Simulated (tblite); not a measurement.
Geometry relaxation of Si2NH5Cl (part 1 of 2)

System: Si2NH5Cl, multiplicity 2, SMILES [SiH3][N][SiH2]Cl.
Method: GFN1-xTB, U-SCC (tblite 0.8.0).

The geometry comes from this level: GFN2-xTB.

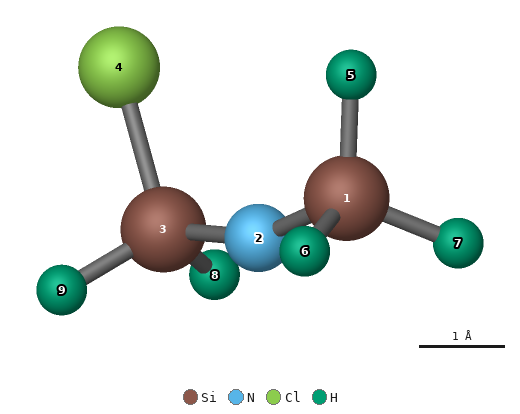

The structure as given in the input (ball-and-stick view, seen at a tilt; atoms are numbered from 1 in the order of the input). Bond lengths as drawn: Cl–Si 2.03 Å, H–Si 1.46 to 1.47 Å and N–Si 1.68 to 1.69 Å.

## Input (xtb_job.py)
```python
"""GFN1-xTB geometry optimisation"""
import json
import numpy as np
from tblite.interface import Calculator
from tblite.interface import symbols_to_numbers
from scipy.optimize import minimize

symbols = list(map(str, np.loadtxt("start.xyz", skiprows=2, usecols=0, dtype=str, ndmin=1)))
numbers = np.array(symbols_to_numbers(symbols))
positions = np.loadtxt("start.xyz", skiprows=2, usecols=(1, 2, 3), ndmin=2) / 0.5291772

calc = Calculator("GFN1-xTB", numbers, positions, charge=0, uhf=1)
calc.set("verbosity", 0)
calc.set("accuracy", 0.01)
calc.add("spin-polarization", 1.0)
last, frames, energies, grads = [None], [], [], []

def fun(x):
    calc.update(x.reshape(-1, 3))
    last[0] = calc.singlepoint(last[0])
    return float(last[0].get('energy')), last[0].get('gradient').ravel()

def show(x):
    e, g = fun(x)
    frames.append(x.reshape(-1, 3).tolist())
    energies.append(e)
    grads.append(g.reshape(-1, 3).tolist())
    print(f"{len(energies) - 1:4d} {e:16.9f} {np.abs(g).max():12.3e} {np.linalg.norm(g):12.3e}")

print("step      energy/Eh       max grad     grad norm")
show(positions.ravel())
opt = minimize(fun, positions.ravel(), jac=True, method="BFGS", callback=show, options={"gtol": 3e-05, "maxiter": 500})
print("converged:", opt.success, "-", opt.message)
fun(opt.x)
result = last[0]
final = opt.x.reshape(-1, 3)
print("final geometry (angstrom)")
for s, p in zip(symbols, final * 0.529177210903):
    print(f"{s:<2} {p[0]:12.6f} {p[1]:12.6f} {p[2]:12.6f}")
print(f"Energy: {result.get('energy') * 2625.4996:.8f} kJ/mol")
eps = np.atleast_2d(result.get("orbital-energies")) * 27.211386
occ = np.atleast_2d(result.get("orbital-occupations"))
filled = occ.sum(axis=0) if eps.shape[0] == 1 else occ[0]
homo = np.nonzero(filled > 0.5)[0].max()
print(f"HOMO {eps[0, homo]:.4f} eV")
if homo + 1 < eps.shape[1]:
    print(f"LUMO {eps[0, homo + 1]:.4f} eV, gap {eps[0, homo + 1] - eps[0, homo]:.4f} eV")
mu = result.get("dipole") * 2.541746
print(f"Dipole moment: {np.linalg.norm(mu):.4f} D, components " + " ".join(f"{c:.4f}" for c in mu))
q = result.get("charges")
print("Charges:", " ".join(f"{s}{i + 1}={c:+.4f}" for i, (s, c) in enumerate(zip(symbols, q))))
out = {k: np.asarray(result.get(k)).tolist() for k in ("energy", "gradient", "charges", "dipole", "orbital-energies", "orbital-occupations")}
out.update(symbols=symbols, positions=(positions * 0.529177210903).tolist(), final=final.tolist(), frames=frames, step_energies=energies, grads=grads, success=bool(opt.success))
json.dump(out, open("results.json", "w"))
```

## File start.xyz
```
9

Si     0.088610     1.676460     0.023440
N     -0.210780     0.048580    -0.297220
Si    -0.174990    -1.626760    -0.149000
Cl     0.911290    -2.204180     1.463220
H      0.879200     1.863930     1.247100
H      0.807250     2.206630    -1.143810
H     -1.223320     2.325850     0.148980
H     -1.542450    -2.103800     0.044430
H      0.465180    -2.186720    -1.337130
```

Run as:
```bash
python xtb_job.py
```

## The program's output
```
step      energy/Eh       max grad     grad norm
   0    -13.942172507    2.338e-02    3.307e-02
   1    -13.943037437    1.262e-02    1.985e-02
   2    -13.943593423    3.554e-03    6.656e-03
   3    -13.943644511    3.533e-03    6.380e-03
   4    -13.943733600    3.318e-03    6.463e-03
   5    -13.943877642    4.286e-03    7.393e-03
   6    -13.944051384    4.865e-03    8.991e-03
   7    -13.944145211    3.155e-03    7.915e-03
   8    -13.944245835    2.284e-03    5.613e-03
   9    -13.944296452    2.653e-03    5.339e-03
  10    -13.944360203    3.969e-03    6.362e-03
  11    -13.944447850    4.222e-03    7.900e-03
  12    -13.944584591    3.419e-03    9.406e-03
  13    -13.944776799    3.982e-03    1.068e-02
  14    -13.944969684    4.049e-03    1.129e-02
  15    -13.945193912    4.425e-03    1.135e-02
  16    -13.945411007    5.361e-03    1.015e-02
  17    -13.945564527    3.991e-03    7.900e-03
  18    -13.945666960    2.780e-03    6.245e-03
  19    -13.945744863    2.520e-03    5.664e-03
  20    -13.945807262    2.206e-03    5.307e-03
  21    -13.945860325    2.113e-03    4.438e-03
  22    -13.945895420    1.597e-03    3.552e-03
  23    -13.945918904    1.632e-03    3.368e-03
  24    -13.945943077    1.916e-03    3.768e-03
  25    -13.945974948    1.968e-03    4.262e-03
  26    -13.946010613    2.205e-03    3.978e-03
  27    -13.946035706    1.372e-03    2.691e-03
  28    -13.946046083    8.205e-04    1.921e-03
  29    -13.946052182    9.309e-04    1.976e-03
  30    -13.946061663    9.714e-04    2.364e-03
  31    -13.946075216    1.311e-03    2.536e-03
  32    -13.946086221    9.739e-04    1.747e-03
  33    -13.946090105    3.233e-04    5.852e-04
  34    -13.946090572    5.706e-05    1.456e-04
  35    -13.946090605    5.911e-05    1.095e-04
  36    -13.946090624    5.797e-05    1.052e-04
  37    -13.946090655    5.437e-05    1.140e-04
  38    -13.946090705    5.742e-05    1.385e-04
  39    -13.946090775    8.262e-05    1.664e-04
  40    -13.946090817    7.983e-05    1.359e-04
  41    -13.946090841    4.307e-05    6.515e-05
  42    -13.946090846    1.484e-05    3.136e-05
converged: True - Optimization terminated successfully.
final geometry (angstrom)
Si     0.090022     1.730870     0.027330
N     -0.048582     0.036280    -0.068264
Si    -0.124258    -1.677203    -0.074723
Cl     0.853670    -2.615234     1.403747
H      0.846955     2.180605     1.180241
H      0.745756     2.137385    -1.201478
H     -1.263998     2.249372     0.073430
H     -1.537275    -1.978057     0.010664
H      0.437700    -2.064028    -1.350938
Energy: -36615.45593844 kJ/mol
HOMO -11.6922 eV
LUMO -4.9516 eV, gap 6.7406 eV
Dipole moment: 0.6616 D, components -0.3747 -0.0038 -0.5453
Charges: Si1=+0.2949 N2=-0.3006 Si3=+0.3365 Cl4=-0.0758 H5=-0.0709 H6=-0.0507 H7=-0.0528 H8=-0.0401 H9=-0.0404
```

## Trajectory as extended XYZ (Å, eV, eV/Å), 43 frames, from step=0 to step=42
```
9
Properties=species:S:1:pos:R:3:forces:R:3 step=0 energy=-379.38584
Si    0.0886    1.6765    0.0234    0.0592   0.7527   0.0497
N    -0.2108    0.0486   -0.2972   -0.0832   0.3767  -0.1675
Si   -0.1750   -1.6268   -0.1490    0.1961  -1.2021   0.3670
Cl    0.9113   -2.2042    1.4632   -0.1421  -0.0656  -0.2050
H     0.8792    1.8639    1.2471   -0.1627   0.0344  -0.2596
H     0.8073    2.2066   -1.1438   -0.1546  -0.1046   0.2441
H    -1.2233    2.3258    0.1490    0.2740  -0.1194  -0.0280
H    -1.5425   -2.1038    0.0444    0.2108   0.1553  -0.1424
H     0.4652   -2.1867   -1.3371   -0.1975   0.1726   0.1416
9
Properties=species:S:1:pos:R:3:forces:R:3 step=1 energy=-379.40938
Si    0.0892    1.6842    0.0239    0.0271   0.5143   0.0152
N    -0.2116    0.0525   -0.2989   -0.0444   0.0798  -0.0939
Si   -0.1730   -1.6391   -0.1452    0.1273  -0.6488   0.2320
Cl    0.9098   -2.2049    1.4611   -0.0546  -0.1133  -0.0749
H     0.8775    1.8643    1.2444   -0.1227   0.0534  -0.1979
H     0.8057    2.2056   -1.1413   -0.1107  -0.0619   0.1798
H    -1.2205    2.3246    0.1487    0.1986  -0.0690  -0.0175
H    -1.5403   -2.1022    0.0430    0.1377   0.1162  -0.1251
H     0.4632   -2.1849   -1.3357   -0.1583   0.1292   0.0820
9
Properties=species:S:1:pos:R:3:forces:R:3 step=2 energy=-379.42451
Si    0.0900    1.6978    0.0244   -0.0347   0.0260  -0.0472
N    -0.2128    0.0548   -0.3014    0.0298  -0.0854   0.0242
Si   -0.1696   -1.6565   -0.1391    0.0315   0.0115   0.0480
Cl    0.9083   -2.2077    1.4590    0.0715  -0.1827   0.1133
H     0.8743    1.8657    1.2392   -0.0512   0.0819  -0.0873
H     0.8027    2.2039   -1.1366   -0.0285   0.0116   0.0538
H    -1.2153    2.3228    0.1482    0.0526   0.0185   0.0001
H    -1.5366   -2.0991    0.0397    0.0233   0.0564  -0.0949
H     0.4590   -2.1816   -1.3335   -0.0942   0.0623  -0.0100
9
Properties=species:S:1:pos:R:3:forces:R:3 step=3 energy=-379.42590
Si    0.0896    1.6996    0.0239   -0.0394  -0.0539  -0.0480
N    -0.2126    0.0543   -0.3015    0.0404  -0.0689   0.0397
Si   -0.1689   -1.6584   -0.1378    0.0357   0.0653   0.0496
Cl    0.9089   -2.2101    1.4601    0.0683  -0.1817   0.1089
H     0.8734    1.8667    1.2377   -0.0387   0.0847  -0.0675
H     0.8021    2.2039   -1.1355   -0.0125   0.0233   0.0249
H    -1.2141    2.3228    0.1482    0.0211   0.0326   0.0016
H    -1.5360   -2.0982    0.0383    0.0057   0.0471  -0.0862
H     0.4575   -2.1805   -1.3334   -0.0805   0.0515  -0.0231
9
Properties=species:S:1:pos:R:3:forces:R:3 step=4 energy=-379.42832
Si    0.0888    1.7011    0.0227   -0.0388  -0.1376  -0.0395
N    -0.2119    0.0529   -0.3010    0.0503  -0.0373   0.0550
Si   -0.1674   -1.6603   -0.1355    0.0519   0.1002   0.0692
Cl    0.9105   -2.2154    1.4626    0.0461  -0.1706   0.0768
H     0.8717    1.8692    1.2348   -0.0214   0.0864  -0.0400
H     0.8011    2.2041   -1.1337    0.0081   0.0363  -0.0170
H    -1.2124    2.3232    0.1481   -0.0229   0.0480   0.0017
H    -1.5350   -2.0963    0.0354   -0.0133   0.0363  -0.0706
H     0.4545   -2.1784   -1.3335   -0.0599   0.0383  -0.0357
9
Properties=species:S:1:pos:R:3:forces:R:3 step=5 energy=-379.43224
Si    0.0868    1.7020    0.0202   -0.0293  -0.2204  -0.0169
N    -0.2099    0.0502   -0.2994    0.0585   0.0071   0.0708
Si   -0.1641   -1.6624   -0.1304    0.0770   0.1136   0.1020
Cl    0.9137   -2.2267    1.4678   -0.0010  -0.1453   0.0086
H     0.8686    1.8745    1.2295    0.0056   0.0864   0.0037
H     0.7996    2.2050   -1.1311    0.0354   0.0500  -0.0803
H    -1.2098    2.3246    0.1480   -0.0871   0.0643  -0.0014
H    -1.5336   -2.0927    0.0295   -0.0324   0.0231  -0.0416
H     0.4487   -2.1744   -1.3341   -0.0267   0.0210  -0.0449
9
Properties=species:S:1:pos:R:3:forces:R:3 step=6 energy=-379.43697
Si    0.0829    1.7005    0.0156   -0.0053  -0.2502   0.0232
N    -0.2055    0.0454   -0.2957    0.0596   0.0525   0.0830
Si   -0.1571   -1.6645   -0.1200    0.0951   0.0770   0.1265
Cl    0.9192   -2.2487    1.4770   -0.0760  -0.0998  -0.1004
H     0.8632    1.8851    1.2202    0.0445   0.0816   0.0674
H     0.7974    2.2072   -1.1277    0.0617   0.0557  -0.1592
H    -1.2066    2.3279    0.1479   -0.1631   0.0705  -0.0120
H    -1.5315   -2.0859    0.0186   -0.0382   0.0104   0.0084
H     0.4381   -2.1671   -1.3359    0.0217   0.0023  -0.0367
9
Properties=species:S:1:pos:R:3:forces:R:3 step=7 energy=-379.43952
Si    0.0808    1.6973    0.0134    0.0101  -0.1617   0.0375
N    -0.2025    0.0429   -0.2928    0.0504   0.0440   0.0778
Si   -0.1525   -1.6646   -0.1132    0.0739   0.0227   0.0973
Cl    0.9214   -2.2618    1.4811   -0.0979  -0.0817  -0.1321
H     0.8607    1.8919    1.2159    0.0544   0.0747   0.0848
H     0.7969    2.2090   -1.1275    0.0509   0.0389  -0.1622
H    -1.2066    2.3304    0.1476   -0.1606   0.0502  -0.0226
H    -1.5307   -2.0820    0.0127   -0.0199   0.0115   0.0330
H     0.4325   -2.1630   -1.3372    0.0387   0.0014  -0.0136
9
Properties=species:S:1:pos:R:3:forces:R:3 step=8 energy=-379.44226
Si    0.0787    1.6920    0.0116    0.0255   0.0338   0.0393
N    -0.1987    0.0404   -0.2884    0.0336   0.0026   0.0630
Si   -0.1469   -1.6641   -0.1052    0.0121  -0.0482   0.0111
Cl    0.9224   -2.2768    1.4835   -0.0881  -0.0780  -0.1175
H     0.8591    1.9000    1.2128    0.0490   0.0630   0.0783
H     0.7970    2.2114   -1.1298    0.0097  -0.0016  -0.1152
H    -1.2090    2.3337    0.1469   -0.1042   0.0018  -0.0381
H    -1.5301   -2.0778    0.0073    0.0155   0.0188   0.0546
H     0.4274   -2.1588   -1.3386    0.0469   0.0080   0.0245
9
Properties=species:S:1:pos:R:3:forces:R:3 step=9 energy=-379.44364
Si    0.0784    1.6901    0.0116    0.0261   0.1364   0.0271
N    -0.1968    0.0396   -0.2859    0.0275  -0.0166   0.0561
Si   -0.1448   -1.6640   -0.1023   -0.0335  -0.0606  -0.0541
Cl    0.9213   -2.2830    1.4823   -0.0561  -0.0919  -0.0704
H     0.8594    1.9038    1.2132    0.0348   0.0573   0.0568
H     0.7974    2.2123   -1.1327   -0.0225  -0.0287  -0.0656
H    -1.2117    2.3350    0.1461   -0.0500  -0.0302  -0.0446
H    -1.5298   -2.0762    0.0064    0.0285   0.0222   0.0573
H     0.4266   -2.1573   -1.3388    0.0451   0.0120   0.0375
9
Properties=species:S:1:pos:R:3:forces:R:3 step=10 energy=-379.44537
Si    0.0786    1.6898    0.0123    0.0196   0.2041   0.0057
N    -0.1942    0.0387   -0.2821    0.0280  -0.0122   0.0557
Si   -0.1430   -1.6649   -0.1000   -0.0805  -0.0423  -0.1224
Cl    0.9189   -2.2911    1.4795   -0.0088  -0.1140  -0.0013
H     0.8606    1.9087    1.2149    0.0124   0.0523   0.0218
H     0.7975    2.2128   -1.1373   -0.0587  -0.0571  -0.0028
H    -1.2160    2.3359    0.1445    0.0167  -0.0639  -0.0491
H    -1.5291   -2.0742    0.0067    0.0271   0.0214   0.0557
H     0.4267   -2.1557   -1.3384    0.0442   0.0119   0.0366
9
Properties=species:S:1:pos:R:3:forces:R:3 step=11 energy=-379.44776
Si    0.0789    1.6919    0.0130    0.0092   0.2171  -0.0170
N    -0.1898    0.0375   -0.2755    0.0369   0.0236   0.0647
Si   -0.1411   -1.6670   -0.0977   -0.1125   0.0045  -0.1700
Cl    0.9155   -2.3055    1.4759    0.0353  -0.1323   0.0623
H     0.8620    1.9172    1.2170   -0.0163   0.0478  -0.0231
H     0.7968    2.2129   -1.1437   -0.0928  -0.0830   0.0618
H    -1.2215    2.3365    0.1414    0.0843  -0.0953  -0.0512
H    -1.5278   -2.0707    0.0072    0.0056   0.0134   0.0543
H     0.4269   -2.1528   -1.3376    0.0502   0.0042   0.0182
9
Properties=species:S:1:pos:R:3:forces:R:3 step=12 energy=-379.45148
Si    0.0791    1.6975    0.0135   -0.0016   0.1683  -0.0347
N    -0.1817    0.0360   -0.2636    0.0547   0.0897   0.0843
Si   -0.1383   -1.6707   -0.0945   -0.1153   0.0790  -0.1758
Cl    0.9110   -2.3333    1.4716    0.0605  -0.1339   0.0967
H     0.8636    1.9329    1.2190   -0.0536   0.0428  -0.0818
H     0.7941    2.2122   -1.1530   -0.1233  -0.1053   0.1273
H    -1.2292    2.3366    0.1357    0.1522  -0.1241  -0.0505
H    -1.5254   -2.0640    0.0076   -0.0407  -0.0034   0.0557
H     0.4268   -2.1473   -1.3364    0.0672  -0.0130  -0.0212
9
Properties=species:S:1:pos:R:3:forces:R:3 step=13 energy=-379.45671
Si    0.0789    1.7080    0.0135   -0.0067   0.0452  -0.0347
N    -0.1674    0.0346   -0.2430    0.0783   0.1677   0.1107
Si   -0.1342   -1.6758   -0.0901   -0.0665   0.1662  -0.1052
Cl    0.9049   -2.3810    1.4666    0.0397  -0.0960   0.0604
H     0.8645    1.9595    1.2200   -0.0962   0.0381  -0.1493
H     0.7881    2.2100   -1.1657   -0.1400  -0.1164   0.1792
H    -1.2390    2.3356    0.1260    0.2048  -0.1418  -0.0445
H    -1.5223   -2.0529    0.0077   -0.1076  -0.0263   0.0605
H     0.4265   -2.1380   -1.3351    0.0943  -0.0366  -0.0770
9
Properties=species:S:1:pos:R:3:forces:R:3 step=14 energy=-379.46196
Si    0.0786    1.7194    0.0131   -0.0007  -0.0950  -0.0095
N    -0.1521    0.0354   -0.2210    0.0915   0.1922   0.1248
Si   -0.1307   -1.6792   -0.0866    0.0104   0.2082   0.0094
Cl    0.8991   -2.4303    1.4622   -0.0230  -0.0237  -0.0390
H     0.8640    1.9867    1.2187   -0.1180   0.0389  -0.1852
H     0.7802    2.2062   -1.1759   -0.1253  -0.1039   0.1795
H    -1.2459    2.3326    0.1157    0.2026  -0.1319  -0.0337
H    -1.5204   -2.0419    0.0084   -0.1472  -0.0378   0.0625
H     0.4272   -2.1290   -1.3347    0.1097  -0.0471  -0.1088
9
Properties=species:S:1:pos:R:3:forces:R:3 step=15 energy=-379.46806
Si    0.0788    1.7307    0.0128    0.0125  -0.2276   0.0345
N    -0.1361    0.0392   -0.1976    0.0897   0.1408   0.1199
Si   -0.1281   -1.6796   -0.0844    0.0843   0.1942   0.1229
Cl    0.8928   -2.4776    1.4568   -0.0993   0.0673  -0.1594
H     0.8620    2.0134    1.2150   -0.1117   0.0501  -0.1787
H     0.7701    2.2003   -1.1828   -0.0765  -0.0672   0.1241
H    -1.2493    2.3270    0.1050    0.1407  -0.0925  -0.0174
H    -1.5208   -2.0321    0.0111   -0.1391  -0.0303   0.0542
H     0.4304   -2.1213   -1.3357    0.0993  -0.0349  -0.1000
9
Properties=species:S:1:pos:R:3:forces:R:3 step=16 energy=-379.47397
Si    0.0797    1.7374    0.0135    0.0231  -0.2757   0.0707
N    -0.1234    0.0451   -0.1791    0.0711   0.0175   0.0940
Si   -0.1272   -1.6759   -0.0843    0.1042   0.1160   0.1594
Cl    0.8866   -2.5081    1.4500   -0.1384   0.1276  -0.2226
H     0.8590    2.0319    1.2099   -0.0727   0.0716  -0.1223
H     0.7609    2.1937   -1.1848   -0.0107  -0.0208   0.0338
H    -1.2481    2.3198    0.0966    0.0411  -0.0383  -0.0005
H    -1.5237   -2.0265    0.0159   -0.0737  -0.0009   0.0314
H     0.4364   -2.1174   -1.3378    0.0561   0.0030  -0.0439
9
Properties=species:S:1:pos:R:3:forces:R:3 step=17 energy=-379.47814
Si    0.0808    1.7381    0.0151    0.0208  -0.2052   0.0667
N    -0.1144    0.0493   -0.1658    0.0471  -0.0964   0.0624
Si   -0.1263   -1.6707   -0.0836    0.0603   0.0075   0.1024
Cl    0.8807   -2.5244    1.4425   -0.1200   0.1332  -0.1970
H     0.8562    2.0441    1.2053   -0.0287   0.0887  -0.0565
H     0.7545    2.1887   -1.1853    0.0276   0.0022  -0.0185
H    -1.2465    2.3139    0.0912   -0.0202  -0.0091   0.0098
H    -1.5271   -2.0235    0.0204    0.0079   0.0336   0.0063
H     0.4420   -2.1156   -1.3397    0.0052   0.0455   0.0244
9
Properties=species:S:1:pos:R:3:forces:R:3 step=18 energy=-379.48093
Si    0.0816    1.7368    0.0169    0.0091  -0.0947   0.0316
N    -0.1048    0.0503   -0.1518    0.0298  -0.1429   0.0396
Si   -0.1238   -1.6673   -0.0806   -0.0050  -0.0792   0.0132
Cl    0.8741   -2.5433    1.4342   -0.0738   0.1128  -0.1287
H     0.8541    2.0590    1.2015   -0.0040   0.0929  -0.0191
H     0.7497    2.1851   -1.1885    0.0298  -0.0040  -0.0110
H    -1.2477    2.3100    0.0858   -0.0203  -0.0138   0.0149
H    -1.5287   -2.0188    0.0232    0.0627   0.0559  -0.0101
H     0.4455   -2.1118   -1.3406   -0.0282   0.0731   0.0696
9
Properties=species:S:1:pos:R:3:forces:R:3 step=19 energy=-379.48305
Si    0.0821    1.7357    0.0185   -0.0045  -0.0093  -0.0096
N    -0.0937    0.0488   -0.1359    0.0207  -0.1296   0.0270
Si   -0.1206   -1.6666   -0.0765   -0.0639  -0.1155  -0.0693
Cl    0.8668   -2.5666    1.4249   -0.0176   0.0796  -0.0446
H     0.8522    2.0777    1.1980    0.0046   0.0869  -0.0056
H     0.7450    2.1820   -1.1934    0.0174  -0.0226   0.0217
H    -1.2508    2.3066    0.0800    0.0059  -0.0337   0.0184
H    -1.5286   -2.0119    0.0249    0.0788   0.0626  -0.0188
H     0.4475   -2.1057   -1.3404   -0.0414   0.0816   0.0808
9
Properties=species:S:1:pos:R:3:forces:R:3 step=20 energy=-379.48475
Si    0.0823    1.7353    0.0196   -0.0113   0.0239  -0.0342
N    -0.0823    0.0460   -0.1198    0.0170  -0.0809   0.0216
Si   -0.1179   -1.6682   -0.0727   -0.0942  -0.1011  -0.1134
Cl    0.8598   -2.5907    1.4160    0.0300   0.0470   0.0274
H     0.8504    2.0979    1.1942    0.0048   0.0747  -0.0043
H     0.7405    2.1787   -1.1981    0.0092  -0.0390   0.0451
H    -1.2538    2.3031    0.0744    0.0242  -0.0516   0.0215
H    -1.5273   -2.0038    0.0256    0.0565   0.0547  -0.0214
H     0.4482   -2.0982   -1.3391   -0.0362   0.0724   0.0577
```

The tblite run behind this (9 atoms in its input) needed 2.7 s of wall time on one thread of Intel Xeon at 2.5 GHz (Skylake/Cascade Lake). The host was shared with other jobs.
